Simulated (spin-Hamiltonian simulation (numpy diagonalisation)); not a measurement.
# A muon and two ¹H nuclei

Without an applied field, a muon's spin precesses in the fields of nearby nuclear moments. The curve is computed for a muon at rest with two ¹H nuclei on opposite sides, both 1.05 Å away, averaged over a powder.

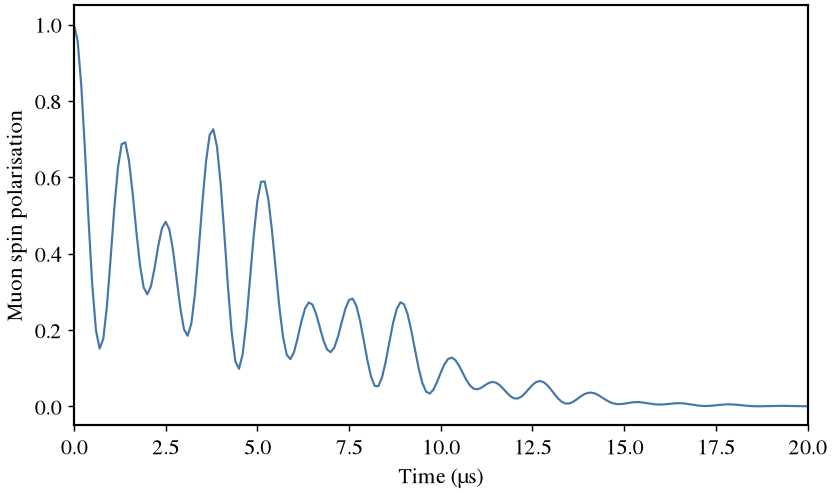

The polarisation first falls to 0.15 at 0.7 µs. Several frequencies overlap in the signal; the strongest parts are near 0.78 and 0.56 MHz. They scale with the dipolar frequency (μ₀/4π) h γ_μ γ_n / r³, 0.328 MHz for the ¹H nuclei, and so with 1/r³: the signal measures the distance to them. For this arrangement of nuclei a share of 0.49 doesn't oscillate. The whole curve is multiplied by a slow Gaussian damping (0.18 µs⁻¹) that stands for all other nuclei, so it tends to zero at long times.
